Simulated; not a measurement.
## Run report: Mg32ZnO32, geometry relaxation (part 1 of 2)

Mg32ZnO32 (defect cell, 65 atoms in the cell), computed with DFT, PBEsol, PAW, plane waves.

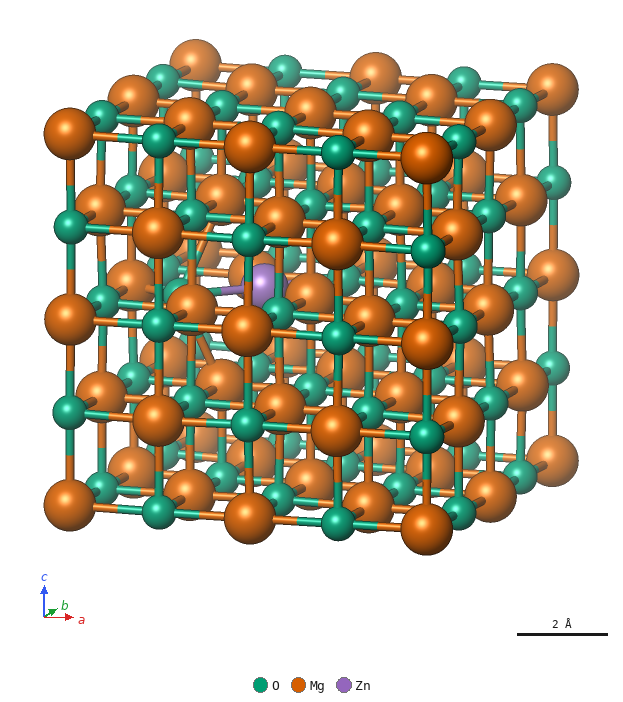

**Figure 1.** The input geometry (ball-and-stick view of the cell of the calculation, seen slightly off an axis). An atom can appear more than once, as a periodic image.

### Input file
```yaml
crystal:
  lattice:
    - [8.428808, 0.000000, 0.000000]
    - [0.000000, 8.428808, 0.000000]
    - [0.000000, 0.000000, 8.428808]
  atoms:
    - { symbol: O, position: [0.249917, 0.000129, 0.998976] }
    - { symbol: O, position: [0.251145, 0.995187, 0.503349] }
    - { symbol: O, position: [0.250669, 0.498718, 0.996686] }
    - { symbol: O, position: [0.163835, 0.411707, 0.501816] }
    - { symbol: O, position: [0.752574, 0.998745, 0.000803] }
    - { symbol: O, position: [0.752398, 0.002784, 0.500862] }
    - { symbol: O, position: [0.749689, 0.495863, 0.001480] }
    - { symbol: O, position: [0.755094, 0.500514, 0.497416] }
    - { symbol: O, position: [0.001014, 0.251317, 0.999134] }
    - { symbol: O, position: [0.004994, 0.250450, 0.502288] }
    - { symbol: O, position: [0.997310, 0.748284, 0.004345] }
    - { symbol: O, position: [0.998005, 0.750188, 0.499877] }
    - { symbol: O, position: [0.496719, 0.248325, 0.003063] }
    - { symbol: O, position: [0.495346, 0.250399, 0.502984] }
    - { symbol: O, position: [0.501493, 0.750939, 0.002530] }
    - { symbol: O, position: [0.502832, 0.753113, 0.503733] }
    - { symbol: O, position: [0.000309, 0.998175, 0.251492] }
    - { symbol: O, position: [0.002684, 0.001704, 0.750808] }
    - { symbol: O, position: [0.003134, 0.500131, 0.249104] }
    - { symbol: O, position: [0.997797, 0.497778, 0.754000] }
    - { symbol: O, position: [0.498648, 0.000933, 0.250172] }
    - { symbol: O, position: [0.501759, 0.999875, 0.749266] }
    - { symbol: O, position: [0.499381, 0.498122, 0.252759] }
    - { symbol: O, position: [0.500657, 0.495021, 0.748612] }
    - { symbol: O, position: [0.249208, 0.250566, 0.248918] }
    - { symbol: O, position: [0.251101, 0.256211, 0.749282] }
    - { symbol: O, position: [0.251672, 0.750455, 0.250118] }
    - { symbol: O, position: [0.256161, 0.748533, 0.751973] }
    - { symbol: O, position: [0.747626, 0.251757, 0.251382] }
    - { symbol: O, position: [0.750469, 0.248808, 0.752449] }
    - { symbol: O, position: [0.745923, 0.747239, 0.252291] }
    - { symbol: O, position: [0.753755, 0.749149, 0.748387] }
    - { symbol: Mg, position: [0.999902, 0.999141, 0.001558] }
    - { symbol: Mg, position: [0.001742, 0.998915, 0.502180] }
    - { symbol: Mg, position: [0.002814, 0.498139, 0.998215] }
    - { symbol: Mg, position: [0.992988, 0.504890, 0.500054] }
    - { symbol: Mg, position: [0.502515, 0.005213, 0.998102] }
    - { symbol: Mg, position: [0.498290, 0.997768, 0.504059] }
    - { symbol: Mg, position: [0.498250, 0.499412, 0.998090] }
    - { symbol: Mg, position: [0.498985, 0.500072, 0.499159] }
    - { symbol: Mg, position: [0.248016, 0.248481, 0.999881] }
    - { symbol: Mg, position: [0.252363, 0.253372, 0.497060] }
    - { symbol: Mg, position: [0.245836, 0.748609, 0.998174] }
    - { symbol: Mg, position: [0.252970, 0.747594, 0.498284] }
    - { symbol: Mg, position: [0.748233, 0.251250, 0.998783] }
    - { symbol: Mg, position: [0.751542, 0.248919, 0.501420] }
    - { symbol: Mg, position: [0.748185, 0.752107, 0.001773] }
    - { symbol: Mg, position: [0.750801, 0.753951, 0.498798] }
    - { symbol: Mg, position: [0.250722, 0.992543, 0.247330] }
    - { symbol: Mg, position: [0.248238, 0.996887, 0.751986] }
    - { symbol: Mg, position: [0.248073, 0.501222, 0.248635] }
    - { symbol: Mg, position: [0.248056, 0.497399, 0.748747] }
    - { symbol: Mg, position: [0.748116, 0.999550, 0.250634] }
    - { symbol: Mg, position: [0.749824, 0.000393, 0.753650] }
    - { symbol: Mg, position: [0.750665, 0.502137, 0.248639] }
    - { symbol: Mg, position: [0.748872, 0.497786, 0.754775] }
    - { symbol: Mg, position: [0.999643, 0.252254, 0.246279] }
    - { symbol: Mg, position: [0.996648, 0.247334, 0.750316] }
    - { symbol: Mg, position: [0.002911, 0.752808, 0.250428] }
    - { symbol: Mg, position: [0.000673, 0.748303, 0.750122] }
    - { symbol: Mg, position: [0.502580, 0.246684, 0.248240] }
    - { symbol: Mg, position: [0.500816, 0.247699, 0.751492] }
    - { symbol: Mg, position: [0.498900, 0.748484, 0.254626] }
    - { symbol: Mg, position: [0.501835, 0.746641, 0.752856] }
    - { symbol: Zn, position: [0.338467, 0.585967, 0.502001] }
  symmetry: { detect: false }
kpoints:
  mp_grid: { grid: [1, 1, 1], shift: [0.25, 0.25, 0.25] }
hamiltonian:
  xc: pbesol
scf:
  occupations: { method: fermi_dirac, width: 0.01 }
relax:
  f_tol: 0.03
  max_steps: 80
  escape_saddle: false
  adjacent_minimum: "off"
output:
  forces: true
  eigenvalues: true
  populations: true
```

Machine: 1 × NVIDIA H100 80GB HBM3, 4 threads of AMD EPYC, 45 GiB of memory available, shared host.

Run as:
```bash
dft run in.yaml --threads 4 --pin off --max-ram 42750MiB --runs-dir r --events-out ev --progress --plain --backend cuda --devices 0, --max-vram 37GiB
```

### The program's output
```
Pseudopotentials: kind: paw
Functional definition: PBEsol
  exchange = pbesol_x
  correlation = pbesol_c
Crystal: 65 atoms, lattice volume = 598.823 Å³
Basis set: ecut = 420 eV, 11753 PW (Γ), exchange–correlation on 120×120×120 points (8 copies of the dense FFT grid, shifted against one another)
Bands: 327, of which v1, the nominal top of the filled ones, is band 262 counted from 1 (261 counted from 0)
Symmetry: 1 space group operations
k-points: 1
Non-local potential: O, projectors of the file, l = 0: 2, l = 1: 2, l = 2: 1
Non-local potential: Mg, projectors of the file, l = 0: 3, l = 1: 2, l = 2: 1
Non-local potential: Zn, projectors of the file, l = 0: 2, l = 1: 2, l = 2: 3, l = 3: 1
PAW form: soft (Blöchl's): semilocal exchange-correlation on the pseudo side does not see the compensation charge
PAW frozen core: O, regenerated for the run's functional, and the local potential with it (the file was generated under x = pbe(κ = 0.804, μ = 0.2195149727645171), c = pbe(β = 0.06672455060314922))
PAW frozen core: Mg, regenerated for the run's functional, and the local potential with it (the file was generated under x = pbe(κ = 0.804, μ = 0.2195149727645171), c = pbe(β = 0.06672455060314922))
PAW frozen core: Zn, regenerated for the run's functional, and the local potential with it (the file was generated under x = pbe(κ = 0.804, μ = 0.2195149727645171), c = pbe(β = 0.06672455060314922))
PAW one-centre angular grid: O, 110 points (default); XC on 64 Gauss nodes
PAW one-centre angular grid: Mg, 110 points (default); XC on 64 Gauss nodes
PAW one-centre angular grid: Zn, 590 points (default); XC on 64 Gauss nodes
Initial density: superposition of atomic densities (neutral atoms: chi_scale 0, normalization atom), corrected by the library's trained network
Initial wavefunctions: pseudopotential atomic-orbital guess
Functional: x = pbesol(κ = 0.804, μ = 0.12345679012345678), c = pbesol(β = 0.046)
SCF iter   1: F=—  HF=-82480.995537 eV  |F-HF|=—  |Δ(HF+E_count)|=         —  Δρ=2.29e-2  dr2=2.85e0  ethr=1.77e-3  ⟨swp⟩=6.0  Hψ=1290  notcnv=0  defer=16
preconditioner: auto → Resta (q_TF=auto, 2.668 Å⁻¹)  ε∞=3.5  [insulator: Δε(μ)=1.246 eV  Ē_g=15.643 eV  σ=0.010 eV  W_gap=1.00  n_scr=178 (ndim 8)  ℏωp=24.8 eV  f_vac=0.000  D(μ)=0.00/eV (n_scr^D=0)  ε∞_Penn≈3.5]
SCF iter   2: F=—  HF=-82480.385220 eV  |F-HF|=—  |Δ(HF+E_count)|=   6.10e-1  Δρ=8.77e-3  dr2=5.83e-1  ethr=5.43e-4  ⟨swp⟩=2.0  Hψ=486  notcnv=0  defer=58
SCF iter   3: F=—  HF=-82480.252762 eV  |F-HF|=—  |Δ(HF+E_count)|=   1.32e-1  Δρ=3.27e-3  dr2=7.17e-2  ethr=1.11e-4  ⟨swp⟩=3.0  Hψ=380  notcnv=0  defer=58
SCF iter   4: F=—  HF=-82480.223587 eV  |F-HF|=—  |Δ(HF+E_count)|=   2.92e-2  Δρ=1.33e-3  dr2=1.56e-2  ethr=1.37e-5  ⟨swp⟩=3.0  Hψ=488  notcnv=0  defer=58
SCF iter   5: F=—  HF=-82480.212715 eV  |F-HF|=—  |Δ(HF+E_count)|=   1.09e-2  Δρ=3.81e-4  dr2=1.69e-3  ethr=2.98e-6  ⟨swp⟩=2.0  Hψ=410  notcnv=0  defer=58
SCF iter   6: F=—  HF=-82480.212203 eV  |F-HF|=—  |Δ(HF+E_count)|=   5.12e-4  Δρ=1.20e-4  dr2=1.19e-4  ethr=3.22e-7  ⟨swp⟩=2.0  Hψ=416  notcnv=0  defer=58
SCF iter   7: F=-82480.212159 eV  HF=-82480.212174 eV  |F-HF|=1.44e-5  |Δ(HF+E_count)|=   2.94e-5  Δρ=4.59e-5  dr2=2.06e-5  ethr=4.29e-9  ⟨swp⟩=11.0  Hψ=2146  notcnv=0
SCF 1 converged in 7 iterations: F = -82480.212159 eV  dr2 = 2.06e-5
  greatest PAW one-centre occupation: 1.004 electrons in one spin orbital (limit 2), on the Mg atom at site 39 (counted from 0), in its partial waves of l = 1
relax step   1: F+E_penalty+E_count = -82480.21215916 eV  Δ(F+E_penalty+E_count) = +0.000e0 eV  max|allowed force component| = 2.354e1 eV/Å  Δτ_max = 0.0000 Å  (7 SCF iters, dr2 threshold 2.25e-5 eV, accepted)
Initial density: handed on by an earlier stage of this run
Initial wavefunctions: those handed on with the density
iter 1 solved again at ethr=1.24e-4 eV; its pass at ethr=3.10e-3 eV (dr2=6.49e-1 eV) is discarded
SCF iter   1: F=—  HF=-82490.732075 eV  |F-HF|=—  |Δ(HF+E_count)|=         —  Δρ=1.13e-2  dr2=6.50e-1  ethr=1.24e-4  ⟨swp⟩=2.0  Hψ=1232  notcnv=0  defer=59
preconditioner: auto → Resta (q_TF=auto, 2.668 Å⁻¹)  ε∞=3.5  [insulator: Δε(μ)=1.305 eV  Ē_g=15.612 eV  σ=0.010 eV  W_gap=1.00  n_scr=178 (ndim 8)  ℏωp=24.8 eV  f_vac=0.000  D(μ)=0.00/eV (n_scr^D=0)  ε∞_Penn≈3.5]
SCF iter   2: F=—  HF=-82490.627735 eV  |F-HF|=—  |Δ(HF+E_count)|=   1.04e-1  Δρ=5.47e-3  dr2=1.53e-1  ethr=1.24e-4  ⟨swp⟩=3.0  Hψ=505  notcnv=0  defer=59
SCF iter   3: F=—  HF=-82490.599213 eV  |F-HF|=—  |Δ(HF+E_count)|=   2.85e-2  Δρ=2.69e-3  dr2=4.45e-2  ethr=2.92e-5  ⟨swp⟩=2.0  Hψ=613  notcnv=0  defer=59
SCF iter   4: F=—  HF=-82490.579294 eV  |F-HF|=—  |Δ(HF+E_count)|=   1.99e-2  Δρ=5.14e-4  dr2=1.94e-3  ethr=8.49e-6  ⟨swp⟩=3.0  Hψ=538  notcnv=0  defer=59
SCF iter   5: F=—  HF=-82490.578912 eV  |F-HF|=—  |Δ(HF+E_count)|=   3.82e-4  Δρ=1.59e-4  dr2=1.40e-4  ethr=3.70e-7  ⟨swp⟩=2.0  Hψ=535  notcnv=0  defer=59
SCF iter   6: F=-82490.578875 eV  HF=-82490.578878 eV  |F-HF|=3.49e-6  |Δ(HF+E_count)|=   3.40e-5  Δρ=2.62e-5  dr2=6.17e-6  ethr=1.91e-8  ⟨swp⟩=8.0  Hψ=1466  notcnv=0
SCF 2 converged in 6 iterations: F = -82490.578875 eV  dr2 = 6.17e-6
  greatest PAW one-centre occupation: 1.002 electrons in one spin orbital (limit 2), on the Mg atom at site 39 (counted from 0), in its partial waves of l = 1
relax step   2: F+E_penalty+E_count = -82490.57887467 eV  Δ(F+E_penalty+E_count) = -1.037e1 eV  max|allowed force component| = 1.171e1 eV/Å  Δτ_max = 0.1966 Å  (6 SCF iters, dr2 threshold 1.00e-4 eV, accepted)
SCF iter   1: F=—  HF=-82495.669773 eV  |F-HF|=—  |Δ(HF+E_count)|=         —  Δρ=1.12e-2  dr2=7.51e-1  ethr=1.19e-3  ⟨swp⟩=5.0  Hψ=1221  notcnv=0
preconditioner: auto → Resta (q_TF=auto, 2.668 Å⁻¹)  ε∞=3.5  [insulator: Δε(μ)=1.393 eV  Ē_g=15.609 eV  σ=0.010 eV  W_gap=1.00  n_scr=178 (ndim 8)  ℏωp=24.8 eV  f_vac=0.000  D(μ)=0.00/eV (n_scr^D=0)  ε∞_Penn≈3.5]
SCF iter   2: F=—  HF=-82495.536682 eV  |F-HF|=—  |Δ(HF+E_count)|=   1.33e-1  Δρ=5.33e-3  dr2=1.88e-1  ethr=1.43e-4  ⟨swp⟩=2.0  Hψ=613  notcnv=0  defer=59
relax step   3: F+E_penalty+E_count = -82495.48191656 eV  Δ(F+E_penalty+E_count) = -4.903e0 eV  max|allowed force component| = 3.126e0 eV/Å  Δτ_max = 0.1949 Å  (6 SCF iters, dr2 threshold 1.00e-4 eV, accepted)
preconditioner: auto → Resta (q_TF=auto, 2.668 Å⁻¹)  ε∞=3.5  [insulator: Δε(μ)=1.659 eV  Ē_g=15.618 eV  σ=0.010 eV  W_gap=1.00  n_scr=178 (ndim 8)  ℏωp=24.8 eV  f_vac=0.000  D(μ)=0.00/eV (n_scr^D=0)  ε∞_Penn≈3.5]
relax step   4: F+E_penalty+E_count = -82496.74420774 eV  Δ(F+E_penalty+E_count) = -1.262e0 eV  max|allowed force component| = 3.906e-1 eV/Å  Δτ_max = 0.2000 Å  (6 SCF iters, dr2 threshold 1.00e-4 eV, accepted)
preconditioner: auto → Resta (q_TF=auto, 2.668 Å⁻¹)  ε∞=3.5  [insulator: Δε(μ)=1.837 eV  Ē_g=15.608 eV  σ=0.010 eV  W_gap=1.00  n_scr=178 (ndim 8)  ℏωp=24.8 eV  f_vac=0.000  D(μ)=0.00/eV (n_scr^D=0)  ε∞_Penn≈3.5]
relax step   5: F+E_penalty+E_count = -82496.91924667 eV  Δ(F+E_penalty+E_count) = -1.750e-1 eV  max|allowed force component| = 5.665e-1 eV/Å  Δτ_max = 0.2000 Å  (7 SCF iters, dr2 threshold 9.54e-6 eV, accepted)
preconditioner: auto → Resta (q_TF=auto, 2.668 Å⁻¹)  ε∞=3.5  [insulator: Δε(μ)=1.865 eV  Ē_g=15.604 eV  σ=0.010 eV  W_gap=1.00  n_scr=178 (ndim 8)  ℏωp=24.8 eV  f_vac=0.000  D(μ)=0.00/eV (n_scr^D=0)  ε∞_Penn≈3.5]
relax step   6: F+E_penalty+E_count = -82497.00735679 eV  Δ(F+E_penalty+E_count) = -8.811e-2 eV  max|allowed force component| = 4.970e-1 eV/Å  Δτ_max = 0.0760 Å  (6 SCF iters, dr2 threshold 2.01e-5 eV, accepted)
preconditioner: auto → Resta (q_TF=auto, 2.668 Å⁻¹)  ε∞=3.5  [insulator: Δε(μ)=1.825 eV  Ē_g=15.617 eV  σ=0.010 eV  W_gap=1.00  n_scr=178 (ndim 8)  ℏωp=24.8 eV  f_vac=0.000  D(μ)=0.00/eV (n_scr^D=0)  ε∞_Penn≈3.5]
relax step   7: F+E_penalty+E_count = -82497.20501847 eV  Δ(F+E_penalty+E_count) = -1.977e-1 eV  max|allowed force component| = 5.425e-1 eV/Å  Δτ_max = 0.2000 Å  (6 SCF iters, dr2 threshold 1.00e-4 eV, accepted)
preconditioner: auto → Resta (q_TF=auto, 2.668 Å⁻¹)  ε∞=3.5  [insulator: Δε(μ)=1.762 eV  Ē_g=15.624 eV  σ=0.010 eV  W_gap=1.00  n_scr=178 (ndim 8)  ℏωp=24.8 eV  f_vac=0.000  D(μ)=0.00/eV (n_scr^D=0)  ε∞_Penn≈3.5]
relax step   8: F+E_penalty+E_count = -82497.31198870 eV  Δ(F+E_penalty+E_count) = -1.070e-1 eV  max|allowed force component| = 2.819e-1 eV/Å  Δτ_max = 0.1941 Å  (6 SCF iters, dr2 threshold 1.00e-4 eV, accepted)
preconditioner: auto → Resta (q_TF=auto, 2.668 Å⁻¹)  ε∞=3.5  [insulator: Δε(μ)=1.631 eV  Ē_g=15.627 eV  σ=0.010 eV  W_gap=1.00  n_scr=178 (ndim 8)  ℏωp=24.8 eV  f_vac=0.000  D(μ)=0.00/eV (n_scr^D=0)  ε∞_Penn≈3.5]
relax step   9: F+E_penalty+E_count = -82497.36796626 eV  Δ(F+E_penalty+E_count) = -5.598e-2 eV  max|allowed force component| = 3.969e-1 eV/Å  Δτ_max = 0.1299 Å  (6 SCF iters, dr2 threshold 2.15e-5 eV, accepted)
preconditioner: auto → Resta (q_TF=auto, 2.668 Å⁻¹)  ε∞=3.5  [insulator: Δε(μ)=1.476 eV  Ē_g=15.641 eV  σ=0.010 eV  W_gap=1.00  n_scr=178 (ndim 8)  ℏωp=24.8 eV  f_vac=0.000  D(μ)=0.00/eV (n_scr^D=0)  ε∞_Penn≈3.5]
relax step  10: F+E_penalty+E_count = -82497.51793565 eV  Δ(F+E_penalty+E_count) = -1.500e-1 eV  max|allowed force component| = 4.760e-1 eV/Å  Δτ_max = 0.2000 Å  (6 SCF iters, dr2 threshold 4.25e-5 eV, accepted)
preconditioner: auto → Resta (q_TF=auto, 2.668 Å⁻¹)  ε∞=3.5  [insulator: Δε(μ)=1.656 eV  Ē_g=15.654 eV  σ=0.010 eV  W_gap=1.00  n_scr=178 (ndim 8)  ℏωp=24.8 eV  f_vac=0.000  D(μ)=0.00/eV (n_scr^D=0)  ε∞_Penn≈3.5]
relax step  11: F+E_penalty+E_count = -82497.63925644 eV  Δ(F+E_penalty+E_count) = -1.213e-1 eV  max|allowed force component| = 4.580e-1 eV/Å  Δτ_max = 0.1948 Å  (6 SCF iters, dr2 threshold 1.00e-4 eV, accepted)
preconditioner: auto → Resta (q_TF=auto, 2.668 Å⁻¹)  ε∞=3.5  [insulator: Δε(μ)=1.681 eV  Ē_g=15.654 eV  σ=0.010 eV  W_gap=1.00  n_scr=178 (ndim 8)  ℏωp=24.8 eV  f_vac=0.000  D(μ)=0.00/eV (n_scr^D=0)  ε∞_Penn≈3.5]
relax step  12: F+E_penalty+E_count = -82497.75871123 eV  Δ(F+E_penalty+E_count) = -1.195e-1 eV  max|allowed force component| = 6.348e-1 eV/Å  Δτ_max = 0.1944 Å  (6 SCF iters, dr2 threshold 1.00e-4 eV, accepted)
preconditioner: auto → Resta (q_TF=auto, 2.668 Å⁻¹)  ε∞=3.5  [insulator: Δε(μ)=1.367 eV  Ē_g=15.651 eV  σ=0.010 eV  W_gap=1.00  n_scr=178 (ndim 8)  ℏωp=24.8 eV  f_vac=0.000  D(μ)=0.00/eV (n_scr^D=0)  ε∞_Penn≈3.5]
  greatest PAW one-centre occupation: 1.000 electrons in one spin orbital (limit 2), on the Mg atom at site 39 (counted from 0), in its partial waves of l = 1
relax step  13: F+E_penalty+E_count = -82497.87811965 eV  Δ(F+E_penalty+E_count) = -1.194e-1 eV  max|allowed force component| = 1.721e-1 eV/Å  Δτ_max = 0.1612 Å  (6 SCF iters, dr2 threshold 1.00e-4 eV, accepted)
SCF iter   1: F=—  HF=-82497.909878 eV  |F-HF|=—  |Δ(HF+E_count)|=         —  Δρ=2.57e-3  dr2=5.01e-2  ethr=1.02e-4  ⟨swp⟩=4.0  Hψ=516  notcnv=0  defer=61
preconditioner: auto → Resta (q_TF=auto, 2.668 Å⁻¹)  ε∞=3.5  [insulator: Δε(μ)=1.618 eV  Ē_g=15.665 eV  σ=0.010 eV  W_gap=1.00  n_scr=178 (ndim 8)  ℏωp=24.8 eV  f_vac=0.000  D(μ)=0.00/eV (n_scr^D=0)  ε∞_Penn≈3.5]
SCF iter   2: F=—  HF=-82497.900897 eV  |F-HF|=—  |Δ(HF+E_count)|=   8.98e-3  Δρ=1.12e-3  dr2=1.11e-2  ethr=9.55e-6  ⟨swp⟩=2.0  Hψ=483  notcnv=0  defer=61
SCF iter   3: F=—  HF=-82497.899931 eV  |F-HF|=—  |Δ(HF+E_count)|=   9.66e-4  Δρ=2.57e-4  dr2=7.57e-4  ethr=2.11e-6  ⟨swp⟩=3.0  Hψ=377  notcnv=0  defer=61
SCF iter   4: F=—  HF=-82497.896784 eV  |F-HF|=—  |Δ(HF+E_count)|=   3.15e-3  Δρ=2.06e-4  dr2=1.82e-4  ethr=1.45e-7  ⟨swp⟩=2.0  Hψ=498  notcnv=0  defer=61
SCF iter   5: F=—  HF=-82497.896679 eV  |F-HF|=—  |Δ(HF+E_count)|=   1.05e-4  Δρ=5.11e-5  dr2=1.37e-5  ethr=3.48e-8  ⟨swp⟩=2.0  Hψ=368  notcnv=0  defer=61
SCF iter   6: F=-82497.896675 eV  HF=-82497.896676 eV  |F-HF|=3.53e-7  |Δ(HF+E_count)|=   2.95e-6  Δρ=1.04e-5  dr2=7.38e-7  ethr=4.15e-10  ⟨swp⟩=11.0  Hψ=1616  notcnv=0
SCF 14 converged in 6 iterations: F = -82497.896675 eV  dr2 = 7.38e-7
  greatest PAW one-centre occupation: 1.000 electrons in one spin orbital (limit 2), on the Mg atom at site 63 (counted from 0), in its partial waves of l = 1
relax step  14: F+E_penalty+E_count = -82497.89667543 eV  Δ(F+E_penalty+E_count) = -1.856e-2 eV  max|allowed force component| = 1.733e-2 eV/Å  Δτ_max = 0.0508 Å  (6 SCF iters, dr2 threshold 2.18e-6 eV, accepted)
iter 1 solved again at ethr=2.44e-10 eV; its pass at ethr=3.10e-3 eV (dr2=1.28e-6 eV) is discarded
SCF iter   1: F=—  HF=-82497.900148 eV  |F-HF|=—  |Δ(HF+E_count)|=         —  Δρ=1.94e-5  dr2=1.31e-6  ethr=2.44e-10  ⟨swp⟩=3.0  Hψ=1115  notcnv=0
preconditioner: auto → Resta (q_TF=auto, 2.668 Å⁻¹)  ε∞=3.5  [insulator: Δε(μ)=1.557 eV  Ē_g=15.654 eV  σ=0.010 eV  W_gap=1.00  n_scr=178 (ndim 8)  ℏωp=24.8 eV  f_vac=0.000  D(μ)=0.00/eV (n_scr^D=0)  ε∞_Penn≈3.5]
SCF iter   2: F=—  HF=-82497.896676 eV  |F-HF|=—  |Δ(HF+E_count)|=   3.47e-3  Δρ=9.18e-6  dr2=4.63e-7  ethr=2.44e-10  ⟨swp⟩=3.0  Hψ=645  notcnv=0
SCF iter   3: F=—  HF=-82497.896676 eV  |F-HF|=—  |Δ(HF+E_count)|=   4.83e-9  Δρ=5.44e-6  dr2=2.10e-7  ethr=8.83e-11  ⟨swp⟩=1.0  Hψ=266  notcnv=0
iter 4 did not close the SCF: its close was put off for the readings that it lacked (scf_convergence_deferred on its scf_iter line)
SCF iter   4: F=-82497.896676 eV  HF=-82497.896676 eV  |F-HF|=3.30e-9  |Δ(HF+E_count)|=   2.23e-8  Δρ=1.56e-6  dr2=8.08e-9  ethr=4.01e-11  ⟨swp⟩=2.0  Hψ=367  notcnv=0
iter 5 did not close the SCF: its close was put off for the readings that it lacked (scf_convergence_deferred on its scf_iter line)
SCF iter   5: F=-82497.896676 eV  HF=-82497.896676 eV  |F-HF|=2.05e-9  |Δ(HF+E_count)|=   7.93e-9  Δρ=1.10e-6  dr2=3.00e-9  ethr=1.54e-12  ⟨swp⟩=2.0  Hψ=525  notcnv=0
SCF iter   6: F=-82497.896676 eV  HF=-82497.896676 eV  |F-HF|=2.47e-10  |Δ(HF+E_count)|=    0.00e0  Δρ=5.49e-7  dr2=7.06e-10  ethr=1.00e-12  ⟨swp⟩=2.0  Hψ=778  notcnv=0
SCF 15 converged in 6 iterations: F = -82497.896676 eV  dr2 = 7.06e-10
relax step  15: F+E_penalty+E_count = -82497.89667562 eV  Δ(F+E_penalty+E_count) = -1.902e-7 eV  max|allowed force component| = 1.722e-2 eV/Å  Δτ_max = 0.0000 Å  (6 SCF iters, accepted)
```

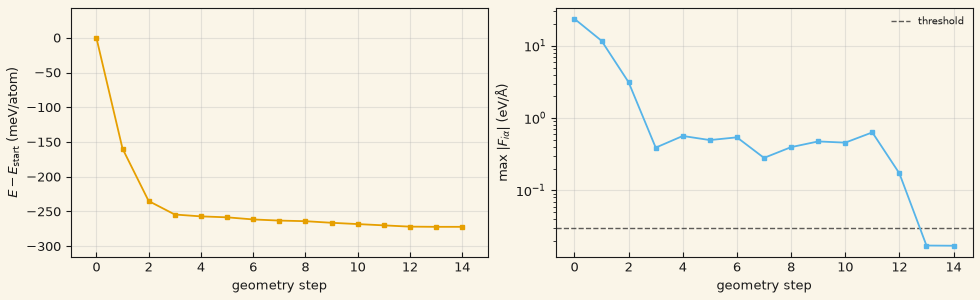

**Figure 2.** Progress of the relaxation, step by step (the first geometry is step 0 here and step 1 in the log).
